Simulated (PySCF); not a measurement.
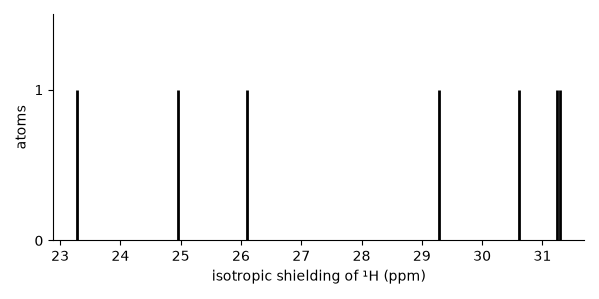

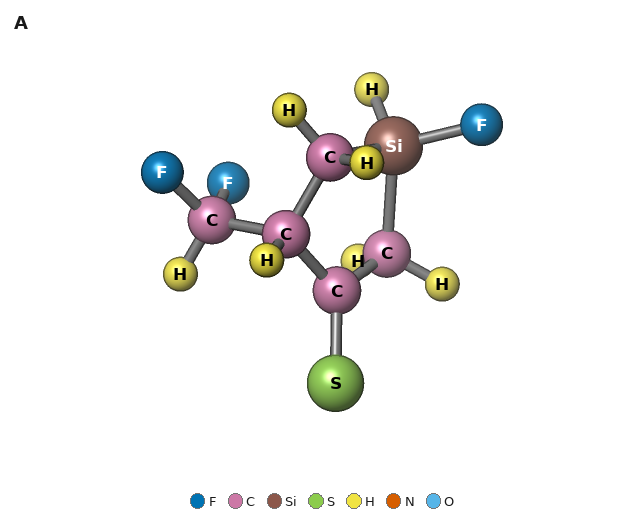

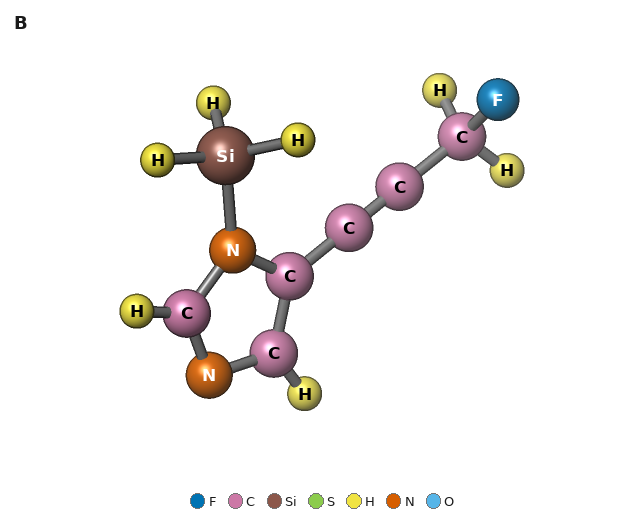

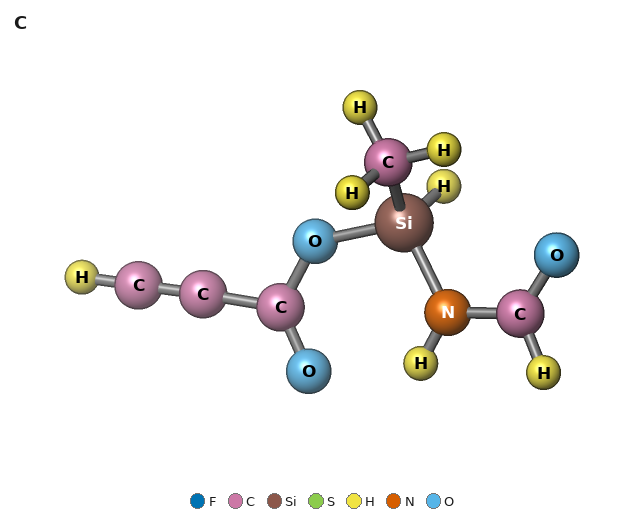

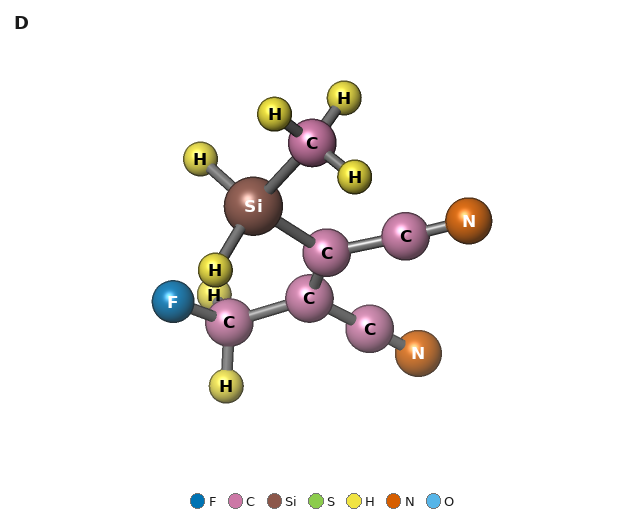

The sticks are computed shieldings of one of the molecules, for one fixed geometry (GFN2-xTB) with near-equal lines merged to their mean. Low shielding means a high chemical shift. Method: GIAO PBE0/pcSseg-1 NMR shielding, non-relativistic, gas phase (PySCF 2.14.0).

> Which molecule gives this pattern?

C, `C#CC(=O)O[Si@@H](C)NC=O`. Its 7 H atoms give lines at 23.29, 24.95, 26.09, 29.29, 30.61, 31.24, 31.29 ppm.

The geometry is semi-empirical. Around Si such bond lengths and angles can be off by a tenth of an ångström or more and by several degrees, and values that hang on the shape move with them.

Timing: 4 timed runs behind this (PBE0/pcSseg-1 NMR shielding; inputs of 17 atoms) took 72 to 96 s of wall time each, on one thread of Arm Neoverse N1. The hosts were shared, so the times are rough.
